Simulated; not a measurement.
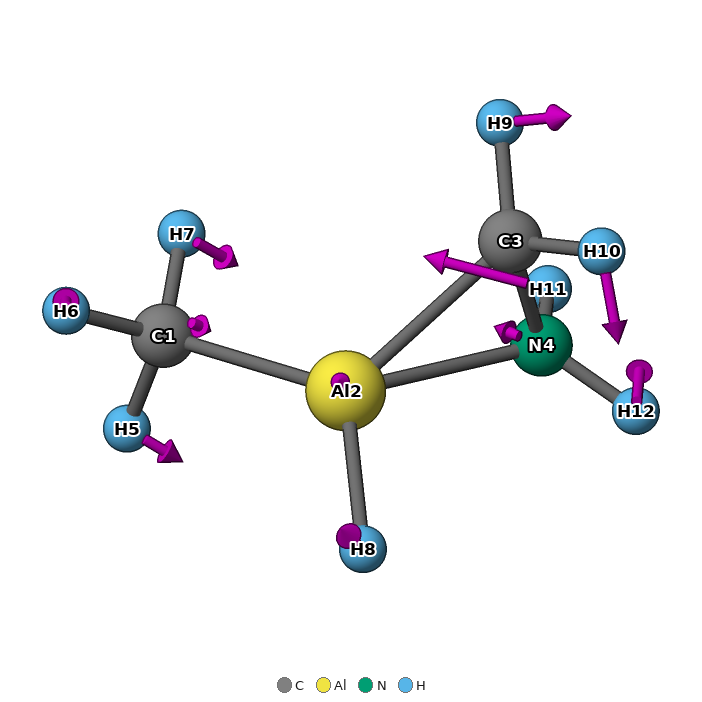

The arrows show one normal mode. Harmonic vibrations computed with RKS PBE0-D4/def2-TZVP at a stationary point of the same level.

At what wavenumber does it lie?

Answer. 127 cm⁻¹; it is mode 2 of 30 counted from the lowest.

Cost: the PBE0-D4/def2-TZVP vibrational analysis behind this (12 atoms in its input) took 3.3 min (wall time) on 2 threads of Intel Xeon Platinum 8223CL. The host was shared with other jobs. The program was a development build.
